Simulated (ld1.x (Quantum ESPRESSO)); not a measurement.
# Pseudopotential generation for Mo: ultrasoft, LDA (PW92), part 2 of 2

Aim: build the potential from the settings below, then test how well it stands in for the atom: other configurations, scattering, ghost states and the plane-wave cutoff that it needs.

ld1.x (Quantum ESPRESSO) 7.5; LDA (PW92), scalar-relativistic. The steps go on from the part before.

### Step 3. Configuration tests

Contents of Mo.test.in:

```
 &input
   title='Mo', zed=42., rel=1, dft='PW', iswitch=2,
   config='[Kr] 4d5 5s0.5 5p0'
 /
 &test
   file_pseudo='Mo.UPF', nconf=10,
   configts(1)='4s2 4p6 4d5 5s0.5 5p0',
   configts(2)='4s2 4p6 4d5 5s1 5p0',
   configts(3)='4s2 4p6 4d5 5s0 5p0',
   configts(4)='4s2 4p6 4d4 5s0 5p0',
   configts(5)='4s2 4p6 4d6 5s0 5p0',
   configts(6)='4s1 4p6 4d5 5s1 5p0',
   configts(7)='4s2 4p6 4d4 5s1 5p0',
   configts(8)='4s2 4p6 4d5.5 5s0.5 5p0',
   configts(9)='4s2 4p6 4d5 5s0.5 5p0', lsdts(9)=1,
   configts(10)='4s2 4p6 4d5 5s1 5p0', lsdts(10)=1
 /
```

The run is started by

```
$ ld1.x < Mo.test.in > Mo.test.out
```

Mo.test.out, the pseudopotential blocks, each with the warnings that came before it:

```text
     ---------------------- Testing the pseudopotential ----------------------

     Mo
     scalar relativistic calculation

     atomic number is 42.00   valence charge is 14.00
     dft =PW   lsd =0 sic =0 latt =0  beta=0.20 tr2=1.0E-14
     mesh =1229 r(mesh) = 100.71859 xmin = -7.00 dx = 0.01250

     n l     nl             e AE (Ry)        e PS (Ry)    De AE-PS (Ry)
     1 0     4S   1( 2.00)       -4.97511       -5.00272        0.02761  !
     2 1     4P   1( 6.00)       -3.07746       -3.10360        0.02614  !
     3 2     4D   1( 5.00)       -0.52628       -0.54813        0.02185  !
     2 0     5S   1( 0.50)       -0.52570       -0.43603       -0.08968  !
     3 1     5P   1( 0.00)       -0.25877       -0.26501        0.00623  !

     eps = 4.6E-15  iter = 12

     Etot =   -8088.627955 Ry,   -4044.313977 Ha, -110051.389736 eV
     Etotps =  -195.415112 Ry,     -97.707556 Ha,   -2658.758040 eV

     Ekin =      31.669258 Ry,      15.834629 Ha,     430.882205 eV
     Encl =    -266.031305 Ry,    -133.015652 Ha,   -3619.540291 eV
     Ehrt =     108.820165 Ry,      54.410083 Ha,    1480.573774 eV
     Ecxc =     -77.013780 Ry,     -38.506890 Ha,   -1047.825862 eV
     (Ecc =     -58.820119 Ry,     -29.410059 Ha,    -800.288487 eV)
     Epseu=       7.140550 Ry,       3.570275 Ha,      97.152134 eV

     ---------------------- End of pseudopotential test ----------------------

     ---------------------- Testing the pseudopotential ----------------------

     Mo
     scalar relativistic calculation

     atomic number is 42.00   valence charge is 14.00
     dft =PW   lsd =0 sic =0 latt =0  beta=0.20 tr2=1.0E-14
     mesh =1229 r(mesh) = 100.71859 xmin = -7.00 dx = 0.01250

     n l     nl             e AE (Ry)        e PS (Ry)    De AE-PS (Ry)
     1 0     4S   1( 2.00)       -4.73513       -4.78554        0.05041  !
     2 1     4P   1( 6.00)       -2.83630       -2.88553        0.04922  !
     3 2     4D   1( 5.00)       -0.28905       -0.33148        0.04244  !
     2 0     5S   1( 1.00)       -0.31766       -0.25342       -0.06425  !
     3 1     5P   1( 0.00)       -0.08532       -0.09393        0.00861  !

     eps = 5.2E-15  iter = 14

     Etot =   -8088.838139 Ry,   -4044.419069 Ha, -110054.249435 eV
     Etotps =  -195.586942 Ry,     -97.793471 Ha,   -2661.095918 eV
     dEtot_ae =      -0.210184 Ry
     dEtot_ps =      -0.171831 Ry,   Delta E=      -0.038353 Ry

     Ekin =      31.851976 Ry,      15.925988 Ha,     433.368212 eV
     Encl =    -269.014357 Ry,    -134.507179 Ha,   -3660.126794 eV
     Ehrt =     111.816522 Ry,      55.908261 Ha,    1521.341287 eV
     Ecxc =     -77.150164 Ry,     -38.575082 Ha,   -1049.681457 eV
     (Ecc =     -58.820119 Ry,     -29.410059 Ha,    -800.288487 eV)
     Epseu=       6.909081 Ry,       3.454540 Ha,      94.002834 eV

     ---------------------- End of pseudopotential test ----------------------

     ---------------------- Testing the pseudopotential ----------------------

     Mo
     scalar relativistic calculation

     atomic number is 42.00   valence charge is 14.00
     dft =PW   lsd =0 sic =0 latt =0  beta=0.20 tr2=1.0E-14
     mesh =1229 r(mesh) = 100.71859 xmin = -7.00 dx = 0.01250

     n l     nl             e AE (Ry)        e PS (Ry)    De AE-PS (Ry)
     1 0     4S   1( 2.00)       -5.23802       -5.24124        0.00322
     2 1     4P   1( 6.00)       -3.34134       -3.34264        0.00130
     3 2     4D   1( 5.00)       -0.78342       -0.78321       -0.00021
     2 0     5S   1( 0.00)       -0.74546       -0.62710       -0.11836  !
     3 1     5P   1( 0.00)       -0.44582       -0.45974        0.01392  !

     eps = 6.2E-15  iter = 16

     Etot =   -8088.310570 Ry,   -4044.155285 Ha, -110047.071493 eV
     Etotps =  -195.149462 Ry,     -97.574731 Ha,   -2655.143687 eV
     dEtot_ae =       0.317385 Ry
     dEtot_ps =       0.265650 Ry,   Delta E=       0.051735 Ry

     Ekin =      31.354434 Ry,      15.677217 Ha,     426.598813 eV
     Encl =    -262.774335 Ry,    -131.387168 Ha,   -3575.226966 eV
     Ehrt =     105.653211 Ry,      52.826605 Ha,    1437.485163 eV
     Ecxc =     -76.860454 Ry,     -38.430227 Ha,   -1045.739750 eV
     (Ecc =     -58.820119 Ry,     -29.410059 Ha,    -800.288487 eV)
     Epseu=       7.477682 Ry,       3.738841 Ha,     101.739052 eV

     ---------------------- End of pseudopotential test ----------------------

     Warning: n=3, l=1 expected 1 nodes, found 2
     ---------------------- Testing the pseudopotential ----------------------

     Mo
     scalar relativistic calculation

     atomic number is 42.00   valence charge is 14.00
     dft =PW   lsd =0 sic =0 latt =0  beta=0.20 tr2=1.0E-14
     mesh =1229 r(mesh) = 100.71859 xmin = -7.00 dx = 0.01250

     n l     nl             e AE (Ry)        e PS (Ry)    De AE-PS (Ry)
     1 0     4S   1( 2.00)       -6.09115       -6.11123        0.02008  !
     2 1     4P   1( 6.00)       -4.18199       -4.19890        0.01690  !
     3 2     4D   1( 4.00)       -1.54769       -1.55750        0.00981  !
     2 0     5S   1( 0.00)       -1.32284       -1.16207       -0.16078  !
     3 1     5P   1( 0.00)       -0.94218       -1.21752        0.27534  !

     eps = 5.0E-15  iter = 10

     Etot =   -8087.156557 Ry,   -4043.578279 Ha, -110031.370356 eV
     Etotps =  -193.991245 Ry,     -96.995622 Ha,   -2639.385344 eV
     dEtot_ae =       1.471397 Ry
     dEtot_ps =       1.423867 Ry,   Delta E=       0.047530 Ry

     Ekin =      30.487547 Ry,      15.243774 Ha,     414.804210 eV
     Encl =    -250.257210 Ry,    -125.128605 Ha,   -3404.922805 eV
     Ehrt =      95.063307 Ry,      47.531654 Ha,    1293.402186 eV
     Ecxc =     -76.126595 Ry,     -38.063297 Ha,   -1035.755087 eV
     (Ecc =     -58.820119 Ry,     -29.410059 Ha,    -800.288487 eV)
     Epseu=       6.841706 Ry,       3.420853 Ha,      93.086152 eV

     ---------------------- End of pseudopotential test ----------------------

     ---------------------- Testing the pseudopotential ----------------------

     Mo
     scalar relativistic calculation

     atomic number is 42.00   valence charge is 14.00
     dft =PW   lsd =0 sic =0 latt =0  beta=0.20 tr2=1.0E-14
     mesh =1229 r(mesh) = 100.71859 xmin = -7.00 dx = 0.01250

     n l     nl             e AE (Ry)        e PS (Ry)    De AE-PS (Ry)
     1 0     4S   1( 2.00)       -4.58086       -4.57951       -0.00135
     2 1     4P   1( 6.00)       -2.68904       -2.68593       -0.00311
     3 2     4D   1( 6.00)       -0.18474       -0.18273       -0.00201
     2 0     5S   1( 0.00)       -0.27287       -0.19759       -0.07528  !
     3 1     5P   1( 0.00)       -0.06336       -0.04649       -0.01687  !

     eps = 5.3E-15  iter = 12

     Etot =   -8088.778048 Ry,   -4044.389024 Ha, -110053.431859 eV
     Etotps =  -195.615117 Ry,     -97.807558 Ha,   -2661.479247 eV
     dEtot_ae =      -0.150093 Ry
     dEtot_ps =      -0.200005 Ry,   Delta E=       0.049912 Ry

     Ekin =      31.823663 Ry,      15.911832 Ha,     432.982993 eV
     Encl =    -272.175858 Ry,    -136.087929 Ha,   -3703.141198 eV
     Ehrt =     114.365410 Ry,      57.182705 Ha,    1556.020676 eV
     Ecxc =     -77.356175 Ry,     -38.678088 Ha,   -1052.484385 eV
     (Ecc =     -58.820119 Ry,     -29.410059 Ha,    -800.288487 eV)
     Epseu=       7.727843 Ry,       3.863922 Ha,     105.142666 eV

     ---------------------- End of pseudopotential test ----------------------

     Warning: n=2, l=1 expected 0 nodes, found 1
     ---------------------- Testing the pseudopotential ----------------------

     Mo
     scalar relativistic calculation

     atomic number is 42.00   valence charge is 14.00
     dft =PW   lsd =0 sic =0 latt =0  beta=0.20 tr2=1.0E-14
     mesh =1229 r(mesh) = 100.71859 xmin = -7.00 dx = 0.01250

     n l     nl             e AE (Ry)        e PS (Ry)    De AE-PS (Ry)
     1 0     4S   1( 1.00)       -5.63961       -5.71362        0.07400  !
     2 1     4P   1( 6.00)       -3.70987       -3.77986        0.06998  !
     3 2     4D   1( 5.00)       -1.03731       -1.09364        0.05634  !
     2 0     5S   1( 1.00)       -0.84567       -0.73154       -0.11414  !
     3 1     5P   1( 0.00)       -0.51543       -0.51543        0.00000

     eps = 3.5E-15  iter = 21

     Etot =   -8083.670616 Ry,   -4041.835308 Ha, -109983.941714 eV
     Etotps =  -190.352159 Ry,     -95.176079 Ha,   -2589.873058 eV
     dEtot_ae =       4.957338 Ry
     dEtot_ps =       5.062953 Ry,   Delta E=      -0.105615 Ry

     Ekin =      32.657785 Ry,      16.328893 Ha,     444.331804 eV
     Encl =    -255.291477 Ry,    -127.645738 Ha,   -3473.417492 eV
     Ehrt =     100.523791 Ry,      50.261895 Ha,    1367.695847 eV
     Ecxc =     -76.236054 Ry,     -38.118027 Ha,   -1037.244360 eV
     (Ecc =     -58.820119 Ry,     -29.410059 Ha,    -800.288487 eV)
     Epseu=       7.993797 Ry,       3.996898 Ha,     108.761143 eV

     ---------------------- End of pseudopotential test ----------------------

     ---------------------- Testing the pseudopotential ----------------------

     Mo
     scalar relativistic calculation

     atomic number is 42.00   valence charge is 14.00
     dft =PW   lsd =0 sic =0 latt =0  beta=0.20 tr2=1.0E-14
     mesh =1229 r(mesh) = 100.71859 xmin = -7.00 dx = 0.01250

     n l     nl             e AE (Ry)        e PS (Ry)    De AE-PS (Ry)
     1 0     4S   1( 2.00)       -5.47342       -5.54253        0.06911  !
     2 1     4P   1( 6.00)       -3.56517       -3.63272        0.06755  !
     3 2     4D   1( 4.00)       -0.95352       -1.00958        0.05607  !
     2 0     5S   1( 1.00)       -0.82922       -0.72115       -0.10807  !
     3 1     5P   1( 0.00)       -0.50782       -0.66016        0.15235  !

     eps = 6.3E-15  iter = 19

     Etot =   -8088.231017 Ry,   -4044.115508 Ha, -110045.989121 eV
     Etotps =  -194.930735 Ry,     -97.465368 Ha,   -2652.167761 eV
     dEtot_ae =       0.396938 Ry
     dEtot_ps =       0.484377 Ry,   Delta E=      -0.087439 Ry

     Ekin =      31.535361 Ry,      15.767680 Ha,     429.060441 eV
     Encl =    -258.055595 Ry,    -129.027797 Ha,   -3511.025233 eV
     Ehrt =     102.096384 Ry,      51.048192 Ha,    1389.092073 eV
     Ecxc =     -76.559788 Ry,     -38.279894 Ha,   -1041.648982 eV
     (Ecc =     -58.820119 Ry,     -29.410059 Ha,    -800.288487 eV)
     Epseu=       6.052903 Ry,       3.026451 Ha,      82.353940 eV

     ---------------------- End of pseudopotential test ----------------------

     ---------------------- Testing the pseudopotential ----------------------

     Mo
     scalar relativistic calculation

     atomic number is 42.00   valence charge is 14.00
     dft =PW   lsd =0 sic =0 latt =0  beta=0.20 tr2=1.0E-14
     mesh =1229 r(mesh) = 100.71859 xmin = -7.00 dx = 0.01250

     n l     nl             e AE (Ry)        e PS (Ry)    De AE-PS (Ry)
     1 0     4S   1( 2.00)       -4.65214       -4.67412        0.02197  !
     2 1     4P   1( 6.00)       -2.75714       -2.77775        0.02061  !
     3 2     4D   1( 5.50)       -0.23248       -0.25072        0.01824  !
     2 0     5S   1( 0.50)       -0.29362       -0.22427       -0.06935  !
     3 1     5P   1( 0.00)       -0.07324       -0.06702       -0.00622  !

     eps = 9.1E-15  iter = 20

     Etot =   -8088.815530 Ry,   -4044.407765 Ha, -110053.941826 eV
     Etotps =  -195.612635 Ry,     -97.806317 Ha,   -2661.445478 eV
     dEtot_ae =      -0.187575 Ry
     dEtot_ps =      -0.197523 Ry,   Delta E=       0.009948 Ry

     Ekin =      31.830890 Ry,      15.915445 Ha,     433.081318 eV
     Encl =    -270.729085 Ry,    -135.364542 Ha,   -3683.456849 eV
     Ehrt =     113.183588 Ry,      56.591794 Ha,    1539.941162 eV
     Ecxc =     -77.260453 Ry,     -38.630227 Ha,   -1051.182018 eV
     (Ecc =     -58.820119 Ry,     -29.410059 Ha,    -800.288487 eV)
     Epseu=       7.362426 Ry,       3.681213 Ha,     100.170908 eV

     ---------------------- End of pseudopotential test ----------------------

     ---------------------- Testing the pseudopotential ----------------------

     Mo
     scalar relativistic calculation

     atomic number is 42.00   valence charge is 14.00
     dft =PW   lsd =1 sic =0 latt =0  beta=0.20 tr2=1.0E-14
     mesh =1229 r(mesh) = 100.71859 xmin = -7.00 dx = 0.01250

     n l     nl             e AE (Ry)        e PS (Ry)    De AE-PS (Ry)
     1 0     4S   1( 1.00)       -5.01956       -5.05274        0.03318  !
     2 1     4P   1( 3.00)       -3.12977       -3.16039        0.03062  !
     3 2     4D   1( 5.00)       -0.58717       -0.61120        0.02403  !
     2 0     5S   1( 0.50)       -0.56576       -0.46731       -0.09845  !
     3 1     5P   1( 0.00)       -0.28151       -0.28692        0.00541  !
     1 0     4S   2( 1.00)       -4.83317       -4.86135        0.02818  !
     2 1     4P   2( 3.00)       -2.92662       -2.95284        0.02622  !
     3 2     4D   2( 0.00)       -0.37155       -0.39306        0.02151  !
     2 0     5S   2( 0.00)       -0.41668       -0.34570       -0.07098  !
     3 1     5P   2( 0.00)       -0.18983       -0.19175        0.00192

     eps = 5.4E-15  iter = 19

     Etot =   -8088.908364 Ry,   -4044.454182 Ha, -110055.204904 eV
     Etotps =  -195.695452 Ry,     -97.847726 Ha,   -2662.572261 eV
     dEtot_ae =      -0.280410 Ry
     dEtot_ps =      -0.280340 Ry,   Delta E=      -0.000070 Ry

     Ekin =      31.777292 Ry,      15.888646 Ha,     432.352080 eV
     Encl =    -266.596848 Ry,    -133.298424 Ha,   -3627.234905 eV
     Ehrt =     109.279677 Ry,      54.639838 Ha,    1486.825749 eV
     Ecxc =     -77.339518 Ry,     -38.669759 Ha,   -1052.257754 eV
     (Ecc =     -58.820119 Ry,     -29.410059 Ha,    -800.288487 eV)
     Epseu=       7.183946 Ry,       3.591973 Ha,      97.742568 eV

     ---------------------- End of pseudopotential test ----------------------

     ---------------------- Testing the pseudopotential ----------------------

     Mo
     scalar relativistic calculation

     atomic number is 42.00   valence charge is 14.00
     dft =PW   lsd =1 sic =0 latt =0  beta=0.20 tr2=1.0E-14
     mesh =1229 r(mesh) = 100.71859 xmin = -7.00 dx = 0.01250

     n l     nl             e AE (Ry)        e PS (Ry)    De AE-PS (Ry)
     1 0     4S   1( 1.00)       -4.77080       -4.82790        0.05710  !
     2 1     4P   1( 3.00)       -2.87990       -2.93462        0.05472  !
     3 2     4D   1( 5.00)       -0.34323       -0.38814        0.04492  !
     2 0     5S   1( 1.00)       -0.35521       -0.28303       -0.07218  !
     3 1     5P   1( 0.00)       -0.10386       -0.11092        0.00706  !
     1 0     4S   2( 1.00)       -4.58685       -4.63871        0.05185  !
     2 1     4P   2( 3.00)       -2.67889       -2.72911        0.05023  !
     3 2     4D   2( 0.00)       -0.12618       -0.16404        0.03785  !
     2 0     5S   2( 0.00)       -0.20041       -0.15614       -0.04427  !
     3 1     5P   2( 0.00)       -0.02307       -0.03000        0.00692  !

     eps = 5.4E-15  iter = 22

     Etot =   -8089.138066 Ry,   -4044.569033 Ha, -110058.330150 eV
     Etotps =  -195.882646 Ry,     -97.941323 Ha,   -2665.119164 eV
     dEtot_ae =      -0.510111 Ry
     dEtot_ps =      -0.467534 Ry,   Delta E=      -0.042577 Ry

     Ekin =      31.979821 Ry,      15.989911 Ha,     435.107631 eV
     Encl =    -269.670207 Ry,    -134.835104 Ha,   -3669.050081 eV
     Ehrt =     112.371456 Ry,      56.185728 Ha,    1528.891547 eV
     Ecxc =     -77.496612 Ry,     -38.748306 Ha,   -1054.395127 eV
     (Ecc =     -58.820119 Ry,     -29.410059 Ha,    -800.288487 eV)
     Epseu=       6.932897 Ry,       3.466448 Ha,      94.326866 eV

     ---------------------- End of pseudopotential test ----------------------
```

Excitation and ionisation energies from 4s2 4p6 4d5 5s0.5 5p0, with the error of the potential. Spin-polarised rows fill open shells by Hund's rule and count from the unpolarised reference. A star marks tests that logged a warning.

| valence configuration | charge | ΔE all-electron (eV) | error AE − PS (meV) |
| --- | --- | --- | --- |
| 4s2 4p6 4d5 5s1 5p0 | 0 | -2.860 | -522 |
| 4s2 4p6 4d5 5s0 5p0 | +1 | 4.318 | +704 |
| 4s2 4p6 4d4 5s0 5p0 * | +2 | 20.019 | +647 |
| 4s2 4p6 4d6 5s0 5p0 | 0 | -2.042 | +679 |
| 4s1 4p6 4d5 5s1 5p0 * | +1 | 67.448 | -1437 |
| 4s2 4p6 4d4 5s1 5p0 | +1 | 5.401 | -1190 |
| 4s2 4p6 4d5.5 5s0.5 5p0 | 0 | -2.552 | +135 |
| 4s2 4p6 4d5 5s0.5 5p0 (spin-polarised) | +0.5 | -3.815 | -1.0 |
| 4s2 4p6 4d5 5s1 5p0 (spin-polarised) | 0 | -6.940 | -579 |

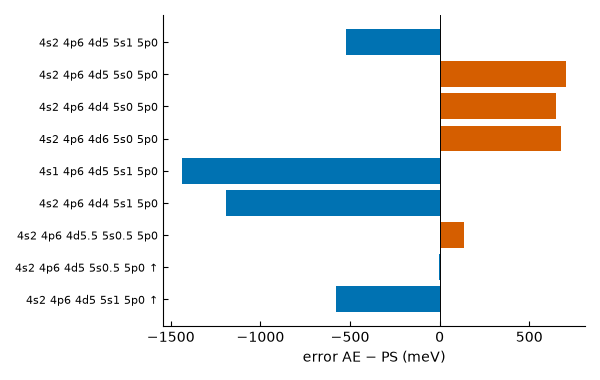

Error of the potential in each test configuration; ↑ marks spin-polarised tests.

### Step 4. Logarithmic derivatives

Taken from the files of the generation run. The phase is arctan(r·u′/u) with u = r·R, unwrapped, with energies in Ry. A pole is an energy at which the radial function vanishes at the test radius. The pseudo phase is shifted by a multiple of π to meet the all-electron one at the reference energy. Levels narrower than the energy grid can be missing from the poles. Left out: p, where the overlap operator is not positive , so their phases aren't trusted. The last column is the largest difference on the grid between −1 and +1 Ry.

```tsv
channel	radius (bohr)	reference (Ry)	poles AE	poles PS	window around the reference with phases within 0.05 rad (Ry)	largest difference near zero (rad)
s	2.44	-0.53	-4.90, 3.41	-4.93, 0.91	not even at the reference energy	0.947
d	2.44	-0.53	0.19	0.20, 2.22	not even at the reference energy	0.087
```

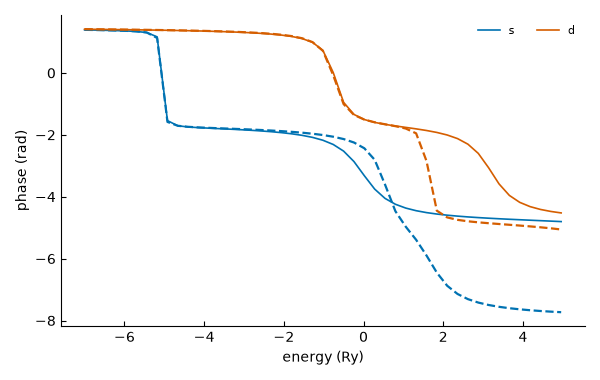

Phases by channel: all-electron solid, pseudo dashed.

### Step 5. Plane-wave convergence, by spherical Bessel functions

This step uses the generator's waves and projectors in a separate script. Basis: spherical Bessel functions vanishing at 20 bohr, q² up to the cutoff; potential fixed at the reference.

Even at 400 Ry an occupied level stays 460 mRy from its reference, so no cutoffs are read; the levels have long settled, so the basis size isn't the cause: the level found isn't the valence state, or the test fails for this file. The overlap operator is not positive in p (lowest eigenvalue -11.643), so the test is not defined there. The ghost test is not conclusive.

### Step 6. Results

This closing draws on all 2 parts.

| quantity | value |
| --- | --- |
| cutoffs | not determined |
| bound ghosts | not determined |
| largest miss of a reference level | 1220 meV (5s) |
| largest test error (AE − PS), unpolarised tests | -1437 meV, for 4s1 4p6 4d5 5s1 5p0 (one of 2 tests with a warning) |
| largest phase difference near zero energy, channels read | 0.947 rad |
| lowest eigenvalue of the overlap (Bessel basis) | -11.643 (p) |

What this shows: The overlap operator is not positive definite in p, so a plane-wave run would break down once the basis is large enough. Already in the reference configuration the 5s level is off by 1220 meV. By total energies transferability is poor: the largest error is 1437 meV on 67.4 eV, for 4s1 4p6 4d5 5s1 5p0. That test lies far up in energy; among those under 40 eV, nearer to bonding, the largest error is 1190 meV. Even at 400 Ry an occupied level stays 460 mRy from its reference, so no cutoffs are read; the levels have long settled, so the basis size isn't the cause: the level found isn't the valence state, or the test fails for this file. Ghosts could not be judged. Of the channels read, s scatters worst near zero energy, by up to 0.95 rad. In the s channel the atom's pole at 3.41 Ry sits lower, at 0.91 Ry, in the pseudo curve. These are tests on the free atom; a crystal test is still owed.

The calculation behind this took 5.9 s of wall time on one thread of Intel Xeon Platinum 8259CL. The machine was shared with other jobs.
